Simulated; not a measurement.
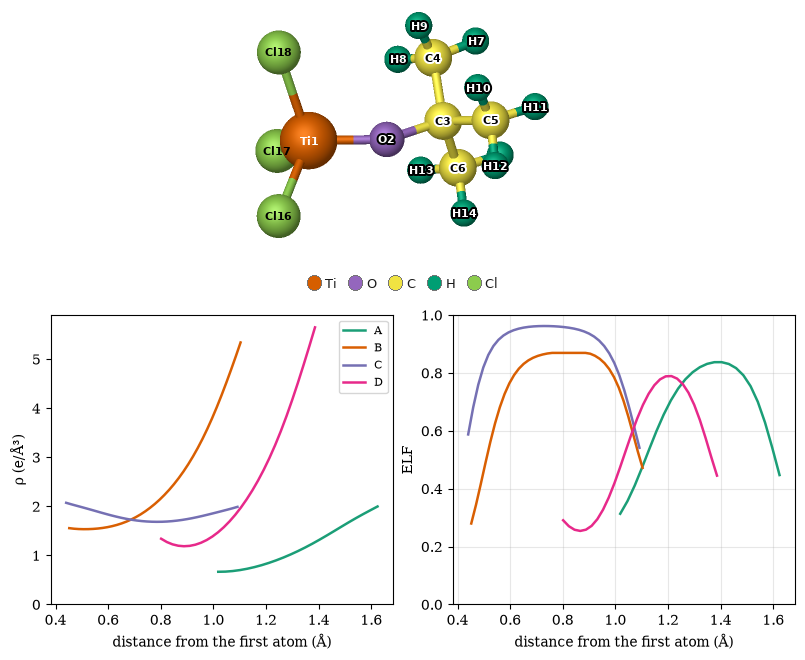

Figure 1: C₄H₉Cl₃OTi. Electron density and electron localisation function along straight lines between neighbouring atoms. The curves leave out the atomic cores. The structure is drawn too.

Geometry: PBE-D4/def2-SVP.

All numbers below come from RKS PBE0-D4/def2-TZVP.

```yaml
atoms:
  - { symbol: Ti, position_ang: [1.3655, -0.1913, -2.1566] }
  - { symbol: O, position_ang: [0.8315, 0.0934, -0.5334] }
  - { symbol: C, position_ang: [-0.1795, 0.0833, 0.5011] }
  - { symbol: C, position_ang: [-1.1070, -1.1051, 0.2202] }
  - { symbol: C, position_ang: [0.5583, -0.0721, 1.8342] }
  - { symbol: C, position_ang: [-0.9218, 1.4197, 0.4060] }
  - { symbol: H, position_ang: [-1.8866, -1.1746, 1.0048] }
  - { symbol: H, position_ang: [-1.6063, -0.9836, -0.7616] }
  - { symbol: H, position_ang: [-0.5341, -2.0529, 0.2061] }
  - { symbol: H, position_ang: [1.1271, -1.0224, 1.8573] }
  - { symbol: H, position_ang: [-0.1694, -0.0781, 2.6698] }
  - { symbol: H, position_ang: [1.2656, 0.7658, 1.9906] }
  - { symbol: H, position_ang: [-1.3651, 1.5421, -0.6018] }
  - { symbol: H, position_ang: [-0.2303, 2.2650, 0.5916] }
  - { symbol: H, position_ang: [-1.7345, 1.4583, 1.1583] }
  - { symbol: Cl, position_ang: [3.2274, 0.9212, -2.5332] }
  - { symbol: Cl, position_ang: [-0.2766, 0.4944, -3.4571] }
  - { symbol: Cl, position_ang: [1.6357, -2.3630, -2.3964] }
```

Question: Which curve belongs to which contact (C–C, C–O, Ti–Cl and Ti–O)? The first atom named is at distance zero.

Answer: Curve A: Ti–Cl (2.20 Å): ρ at the midpoint is about 0.7 e/Å³; the ELF peaks at about 0.85 in the valence shell of Cl, 0.8 Å from its nucleus, and is about 0.45 at the midpoint. Curve B: C–O (1.45 Å): the density is about 1.8 e/Å³ at the midpoint, with its minimum of 1.5 e/Å³ about 0.5 Å from C; the ELF peaks at about 0.85 between the atoms, as expected for a polar covalent bond. Curve C: C–C (1.53 Å): the density is about 1.7 e/Å³ at the midpoint; the ELF peaks at about 0.95 between the atoms (a covalent bond). Curve D: Ti–O (1.73 Å): ρ is about 1.2 e/Å³ halfway; the ELF peaks at about 0.80 in the valence shell of O, 0.5 Å from its nucleus, and drops to about 0.25 between the two atoms.

Time and hardware: the PBE0-D4/def2-TZVP single point behind this (18 atoms in its input) took 11 s on one NVIDIA H100 GPU, with 2 threads of AMD EPYC 7R13. Launch command: `dft run in.yaml --threads 2 --pin off --events-out ev --progress --plain --max-ram 32768MiB --backend cuda --devices 0, --max-vram 18GiB`. The host and GPU were shared, and the program was a development build.
